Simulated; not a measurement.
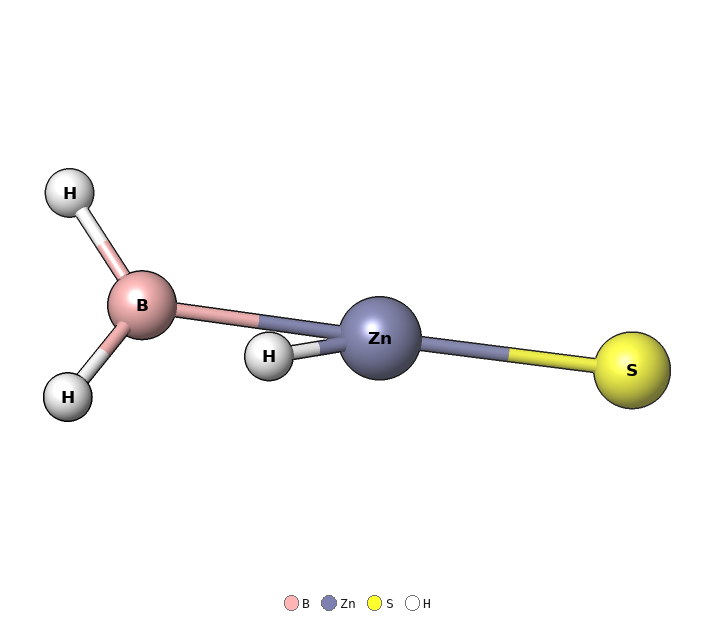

Starting geometry of the run.

Input:

```yaml
crystal:
  periodic: [false, false, false]
  atoms:
    - {symbol: B, position_ang: [-0.614139, 0.518755, -1.351554]}
    - {symbol: Zn, position_ang: [0.420318, -0.213425, 0.267504]}
    - {symbol: S, position_ang: [1.543358, -0.995436, 1.969892]}
    - {symbol: H, position_ang: [-1.741214, 0.913264, -1.259723]}
    - {symbol: H, position_ang: [-0.125784, 0.576789, -2.443452]}
    - {symbol: H, position_ang: [-0.347824, 0.263963, -0.262216]}
basis:
  gaussian: {orbitals: def2-SVP}
hamiltonian: {xc: pbe, dispersion: d4}
relax: {f_tol: 0.03, max_steps: 250}
```

Command:

```sh
dft run in.yaml --threads 2 --pin off --events-out ev --progress --plain --max-ram 4352MiB
```

What the program printed (its end):

```
mean field -59954.14598761 eV, -2203.2742266651 hartree, gradient 8.1e-6 eV, S^2 0.000000; 3 other end points of the search recorded, 0 dependent functions left out
the calculation of the forces begins
reference -59954.14602658 eV, -2203.2742280970 hartree; 27, 27 occupied and 51, 51 virtual orbitals, 891 factors
Total energy: -59954.24594680 eV, -2203.2779000975 hartree
Atom 0 at    -0.796794     0.583989    -1.158064 Å, force     0.008705    -0.002287     0.009505 eV/Å
Atom 1 at     0.676703    -0.061193     0.176599 Å, force     0.001876     0.004244    -0.004324 eV/Å
Atom 2 at     1.634713    -1.380484     1.434200 Å, force    -0.004156     0.000185    -0.002612 eV/Å
Atom 3 at    -1.824259     0.483040    -1.777771 Å, force     0.001159    -0.000702    -0.001507 eV/Å
Atom 4 at     0.276557     0.309584    -1.712632 Å, force    -0.003104    -0.002010    -0.001019 eV/Å
Atom 5 at    -0.832206     1.128973    -0.041881 Å, force    -0.004481     0.000570    -0.000043 eV/Å
Dipole moment:    -0.360479     0.645805    -0.541899 e Å
```

The run behind this (6 atoms in its input) needed 19 s on 2 threads of Arm Neoverse V2. The host was shared, so the time is rough. The program was a development build.
